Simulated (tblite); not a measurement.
## C₃H₈BCl₃Si₂: geometry relaxation (part 1 of 2)

- system: C₃H₈BCl₃Si₂
- method: GFN2-xTB geometry optimisation, gas phase (tblite 0.8.0)

It belongs to a series of runs on one base structure; here: H on C replaced by BCl2.

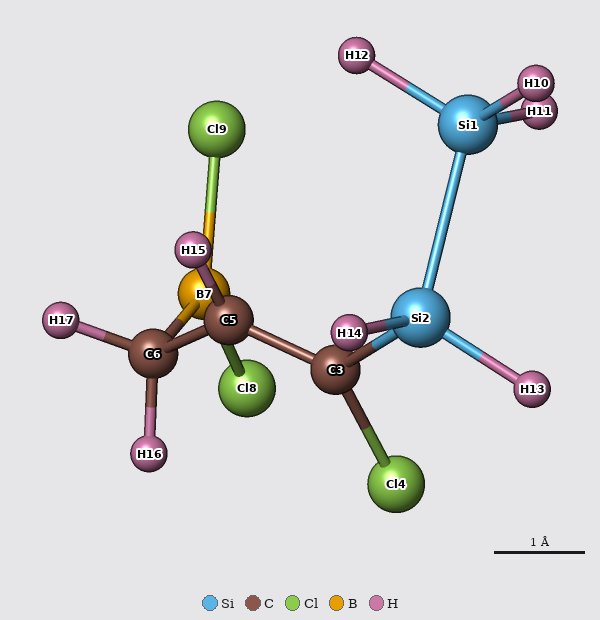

**Figure 1.** The starting structure (ball-and-stick view, seen at a tilt; atoms are numbered from 1 in the order of the input).

**Input**
```
{"job": {"kind": "relax", "xc": "GFN2-xTB", "basis": "xTB"}, "charge": 0, "multiplicity": 1}
Si     2.723400    -0.639700    -0.517900
Si     1.686900     0.094700     1.320400
C     -0.125600     0.070600     1.057500
Cl    -1.110900    -0.962000     2.077100
C     -0.673800     0.837500     0.094800
C     -2.147800     0.861700    -0.233100
B     -2.555400    -0.411700    -1.093900
Cl    -3.863700    -1.551600    -0.476700
Cl    -1.755800    -0.733800    -2.723600
H      4.166100    -0.625200    -0.305400
H      2.264600    -2.007900    -0.813600
H      2.362100     0.240300    -1.640200
H      2.027000    -0.793700     2.463800
H      2.135300     1.459600     1.629300
H     -0.026900     1.481900    -0.509500
H     -2.748000     0.922500     0.712700
H     -2.364600     1.768800    -0.833000
```

The first line tells a small driver script what to run in tblite; the rest is the geometry in Å.

Launched with:
```bash
OMP_NUM_THREADS=1 python <driver script> task.json out
```

**Output**
```
step      E/eV     max force
  0    -785.15728    1.939
  1    -785.36348    1.562
  2    -785.52332    0.774
  3    -785.56395    0.605
  4    -785.59263    0.287
  5    -785.60201    0.341
  6    -785.61906    0.286
  7    -785.62930    0.351
  8    -785.63946    0.291
  9    -785.64682    0.243
 10    -785.65296    0.204
 11    -785.65675    0.143
 12    -785.65907    0.103
 13    -785.66052    0.099
 14    -785.66152    0.082
 15    -785.66232    0.077
 16    -785.66302    0.066
 17    -785.66358    0.055
 18    -785.66401    0.063
 19    -785.66435    0.059
 20    -785.66467    0.051
 21    -785.66503    0.069
 22    -785.66543    0.067
 23    -785.66586    0.046
 24    -785.66630    0.050
 25    -785.66678    0.044
 26    -785.66728    0.058
 27    -785.66774    0.057
 28    -785.66808    0.035
 29    -785.66828    0.034
 30    -785.66847    0.040
 31    -785.66871    0.055
 32    -785.66903    0.050
 33    -785.66936    0.044
 34    -785.66964    0.041
 35    -785.66986    0.049
 36    -785.67014    0.064
 37    -785.67056    0.063
 38    -785.67113    0.062
 39    -785.67169    0.054
 40    -785.67210    0.048
 41    -785.67242    0.044
 42    -785.67279    0.054
 43    -785.67328    0.072
 44    -785.67381    0.066
 45    -785.67430    0.057
 46    -785.67482    0.062
 47    -785.67552    0.076
 48    -785.67646    0.113
 49    -785.67750    0.102
 50    -785.67840    0.062
 51    -785.67916    0.068
 52    -785.68008    0.097
 53    -785.68132    0.139
 54    -785.68250    0.151
 55    -785.68247    0.183
 56    -785.68544    0.096
 57    -785.68713    0.087
 58    -785.69271    0.188
 59    -785.69616    0.218
 60    -785.70058    0.208
 61    -785.70624    0.200
 62    -785.70972    0.290
 63    -785.71465    0.264
 64    -785.72004    0.219
 65    -785.72656    0.125
 66    -785.72809    0.078
 67    -785.72985    0.083
 68    -785.73059    0.127
 69    -785.73159    0.085
 70    -785.73314    0.070
 71    -785.73406    0.104
 72    -785.73558    0.138
 73    -785.73707    0.168
 74    -785.73841    0.083
 75    -785.73914    0.057
 76    -785.73956    0.049
 77    -785.73997    0.050
 78    -785.74044    0.055
 79    -785.74092    0.055
 80    -785.74133    0.045
 81    -785.74164    0.039
 82    -785.74196    0.049
 83    -785.74241    0.057
 84    -785.74311    0.076
 85    -785.74407    0.087
 86    -785.74510    0.082
 87    -785.74603    0.072
 88    -785.74697    0.074
 89    -785.74833    0.108
 90    -785.75085    0.171
 91    -785.75520    0.271
 92    -785.75853    0.388
 93    -785.76252    0.433
 94    -785.76839    0.169
 95    -785.77095    0.102
 96    -785.76890    0.288
 97    -785.77400    0.165
 98    -785.77575    0.102
 99    -785.78217    0.126
100    -785.78503    0.133
101    -785.78784    0.153
102    -785.78956    0.091
103    -785.79081    0.079
104    -785.79171    0.054
105    -785.79251    0.059
106    -785.79302    0.075
107    -785.79358    0.049
108    -785.79427    0.059
109    -785.79516    0.060
110    -785.79544    0.040
111    -785.79558    0.024
112    -785.79568    0.027
113    -785.79587    0.035
114    -785.79613    0.046
115    -785.79640    0.036
116    -785.79658    0.021
117    -785.79667    0.017
118    -785.79674    0.020
119    -785.79682    0.022
120    -785.79690    0.019
121    -785.79697    0.021
122    -785.79703    0.019
123    -785.79710    0.020
124    -785.79717    0.017
125    -785.79726    0.024
126    -785.79737    0.028
127    -785.79754    0.030
128    -785.79777    0.038
129    -785.79807    0.054
130    -785.79842    0.065
131    -785.79881    0.066
132    -785.79930    0.056
133    -785.79984    0.055
134    -785.80032    0.049
135    -785.80068    0.044
136    -785.80099    0.050
137    -785.80137    0.050
138    -785.80179    0.056
139    -785.80212    0.047
140    -785.80232    0.035
141    -785.80249    0.033
142    -785.80270    0.041
143    -785.80294    0.046
144    -785.80316    0.037
145    -785.80333    0.031
146    -785.80350    0.033
147    -785.80374    0.042
148    -785.80404    0.043
149    -785.80430    0.040
150    -785.80447    0.028
151    -785.80458    0.021
152    -785.80469    0.025
153    -785.80479    0.027
154    -785.80489    0.028
155    -785.80497    0.025
156    -785.80505    0.023
157    -785.80511    0.015
158    -785.80516    0.015
159    -785.80519    0.011
160    -785.80520    0.013
161    -785.80522    0.010
```

**Trajectory as extended XYZ (Å, eV, eV/Å), 13 of the 162 frames kept, from step=0 to step=161**
```
17
Properties=species:S:1:pos:R:3:forces:R:3 step=0 energy=-785.15728
Si    2.7234   -0.6397   -0.5179    0.1480  -0.4150  -0.9190
Si    1.6869    0.0947    1.3204    1.2160  -0.0490   1.4690
C    -0.1256    0.0706    1.0575   -1.5660   0.7250  -0.7130
Cl   -1.1109   -0.9620    2.0771    0.1780   0.2930  -0.4230
C    -0.6738    0.8375    0.0948   -0.0410  -0.4380   0.5660
C    -2.1478    0.8617   -0.2331   -0.4400   0.2440   0.0970
B    -2.5554   -0.4117   -1.0939   -0.5240  -1.0980  -0.6300
Cl   -3.8637   -1.5516   -0.4767    1.3940   1.0660  -0.8010
Cl   -1.7558   -0.7338   -2.7236   -0.8620   0.2230   1.7220
H     4.1661   -0.6252   -0.3054    0.0890  -0.0610  -0.1660
H     2.2646   -2.0079   -0.8136    0.2030   0.1390  -0.1380
H     2.3621    0.2403   -1.6402    0.1790  -0.1710  -0.0610
H     2.0270   -0.7937    2.4638   -0.2030   0.3450  -0.1210
H     2.1353    1.4596    1.6293   -0.1520   0.0220   0.1690
H    -0.0269    1.4819   -0.5095   -0.2310  -0.4170   0.3200
H    -2.7480    0.9225    0.7127    0.5020  -0.0710  -0.7410
H    -2.3646    1.7688   -0.8330    0.1100  -0.3370   0.3690
17
Properties=species:S:1:pos:R:3:forces:R:3 step=13 energy=-785.66052
Si    2.7374   -0.6630   -0.5550    0.0230  -0.0160  -0.0210
Si    1.7365    0.0980    1.3881   -0.0080  -0.0050   0.0180
C    -0.1360    0.1237    1.0653   -0.0460  -0.0180  -0.0200
Cl   -1.1209   -0.9379    2.0317    0.0370   0.0430  -0.0110
C    -0.7071    0.8456    0.1083    0.0090  -0.0850  -0.0490
C    -2.1757    0.8613   -0.2382    0.0340   0.0470   0.0350
B    -2.5855   -0.4240   -1.0970    0.0320   0.0300   0.0290
Cl   -3.7827   -1.5238   -0.5558   -0.0010   0.0190   0.0060
Cl   -1.8041   -0.7449   -2.5953    0.0350   0.0110   0.0170
H     4.1949   -0.6695   -0.4198    0.0350  -0.0120  -0.0080
H     2.3329   -2.0250   -0.9115    0.0030   0.0040   0.0060
H     2.4268    0.1832   -1.7117   -0.0050  -0.0020   0.0150
H     1.9628   -0.7294    2.5794   -0.0460   0.0490  -0.0380
H     2.0958    1.4804    1.7463   -0.0070  -0.0400   0.0060
H    -0.0536    1.4487   -0.5077   -0.0630   0.0190   0.0330
H    -2.7600    0.9122    0.6835    0.0210  -0.0250  -0.0010
H    -2.3684    1.7764   -0.8019   -0.0520  -0.0210  -0.0180
17
Properties=species:S:1:pos:R:3:forces:R:3 step=27 energy=-785.66774
Si    2.7654   -0.6759   -0.5583   -0.0120   0.0040   0.0250
Si    1.7341    0.0917    1.3714    0.0340  -0.0130  -0.0400
C    -0.1332    0.1293    1.0377   -0.0190   0.0080  -0.0050
Cl   -1.1068   -0.9217    2.0195   -0.0350  -0.0380   0.0240
C    -0.7163    0.8560    0.0936   -0.0220   0.0110  -0.0240
C    -2.1896    0.8680   -0.2229   -0.0260  -0.0060  -0.0050
B    -2.5804   -0.4203   -1.0835    0.0170   0.0170   0.0160
Cl   -3.7890   -1.5182   -0.5660    0.0000   0.0090  -0.0170
Cl   -1.7465   -0.7434   -2.5535    0.0040  -0.0170   0.0070
H     4.2265   -0.6909   -0.4375   -0.0240   0.0030   0.0090
H     2.3508   -2.0368   -0.9081    0.0100   0.0070  -0.0050
H     2.4380    0.1813   -1.7028    0.0180  -0.0190   0.0010
H     1.9027   -0.7232    2.5762    0.0190  -0.0080   0.0040
H     2.0891    1.4692    1.7394    0.0260   0.0220   0.0040
H    -0.0774    1.4682   -0.5255   -0.0130   0.0280  -0.0100
H    -2.7586    0.8986    0.7089    0.0140  -0.0010   0.0010
H    -2.4157    1.7800   -0.7798    0.0060  -0.0070   0.0150
17
Properties=species:S:1:pos:R:3:forces:R:3 step=40 energy=-785.67210
Si    2.7757   -0.6945   -0.5614    0.0100  -0.0040  -0.0200
Si    1.7319    0.0969    1.3462   -0.0300   0.0070   0.0090
C    -0.1402    0.1529    1.0210   -0.0070  -0.0180   0.0040
Cl   -1.1118   -0.9277    1.9800    0.0350  -0.0250   0.0220
C    -0.7401    0.8868    0.0921    0.0210   0.0200   0.0240
C    -2.2175    0.8721   -0.2052    0.0350   0.0050   0.0060
B    -2.5802   -0.4174   -1.0753    0.0230  -0.0070   0.0230
Cl   -3.8224   -1.4995   -0.6071   -0.0130   0.0130  -0.0280
Cl   -1.6637   -0.7740   -2.4892   -0.0220  -0.0030   0.0140
H     4.2324   -0.7003   -0.3988   -0.0050  -0.0060  -0.0040
H     2.3792   -2.0606   -0.9111    0.0030   0.0100   0.0050
H     2.4805    0.1494   -1.7235    0.0050  -0.0130  -0.0020
H     1.9056   -0.7208    2.5498   -0.0110  -0.0010  -0.0020
H     2.1265    1.4643    1.7174   -0.0230   0.0070  -0.0150
H    -0.1187    1.5209   -0.5224   -0.0080   0.0270  -0.0060
H    -2.7705    0.8749    0.7369   -0.0120   0.0000  -0.0240
H    -2.4735    1.7886   -0.7408    0.0000  -0.0120  -0.0060
17
Properties=species:S:1:pos:R:3:forces:R:3 step=54 energy=-785.68250
Si    2.8123   -0.7415   -0.5865   -0.0620   0.0360   0.1330
Si    1.7337    0.1308    1.2814    0.0780  -0.0220  -0.0250
C    -0.1403    0.1908    1.0091    0.0450  -0.0400  -0.0530
Cl   -1.0323   -1.0312    1.8678   -0.0500  -0.0600  -0.0380
C    -0.7884    0.9690    0.1532   -0.0550   0.0560   0.0100
C    -2.2572    0.8635   -0.1550   -0.0490   0.0310  -0.0070
B    -2.5741   -0.4251   -1.0445    0.0550   0.0170   0.0830
Cl   -3.9706   -1.3744   -0.7864   -0.0950  -0.0330   0.0050
Cl   -1.4869   -0.8856   -2.2934    0.0400  -0.0220  -0.0360
H     4.2520   -0.7439   -0.3235    0.0620  -0.0150  -0.0220
H     2.4347   -2.1193   -0.9017   -0.0240  -0.0210   0.0200
H     2.6023    0.0368   -1.8063   -0.0300   0.0510  -0.0210
H     1.9056   -0.6898    2.4884    0.0230   0.0900  -0.0210
H     2.1290    1.5116    1.6093   -0.0040  -0.0550  -0.0070
H    -0.2249    1.7169   -0.3846    0.0380  -0.0350   0.0040
H    -2.8298    0.8452    0.7759    0.0200  -0.0440   0.0030
H    -2.5720    1.7583   -0.6944    0.0090   0.0660  -0.0270
17
Properties=species:S:1:pos:R:3:forces:R:3 step=67 energy=-785.72985
Si    2.8673   -0.7839   -0.5724    0.0080  -0.0330  -0.0240
Si    1.7503    0.1850    1.2132   -0.0170  -0.0180   0.0070
C    -0.1266    0.1337    0.9282    0.0710  -0.0290   0.0050
Cl   -0.9222   -1.3183    1.4769    0.0220   0.0110  -0.0410
C    -0.8420    1.0268    0.2569    0.0340  -0.0130   0.0050
C    -2.2928    0.8675   -0.0981    0.0260  -0.0030  -0.0030
B    -2.5728   -0.4358   -0.9770   -0.0020  -0.0100  -0.0240
Cl   -4.1466   -1.1133   -1.0617   -0.0240  -0.0270   0.0380
Cl   -1.3379   -1.1158   -1.9628    0.0120  -0.0030  -0.0190
H     4.3193   -0.8449   -0.3528   -0.0690   0.0270   0.0370
H     2.4281   -2.1631   -0.7919   -0.0050   0.0010  -0.0340
H     2.6765   -0.0437   -1.8248   -0.0250  -0.0210   0.0330
H     1.9786   -0.4889    2.4954   -0.0240   0.0160   0.0180
H     2.0647    1.6057    1.4117   -0.0080   0.0340   0.0030
H    -0.3312    1.9120   -0.0886   -0.0080   0.0360  -0.0070
H    -2.8968    0.8438    0.8144    0.0180  -0.0090  -0.0020
H    -2.6230    1.7453   -0.6580   -0.0090   0.0430   0.0100
```

Timing: the GFN2-xTB geometry optimisation behind this (17 atoms in its input) took 2.2 s (wall time) on one thread of Arm Neoverse V1, with a peak memory of 0.18 GiB. The host was shared with other jobs.
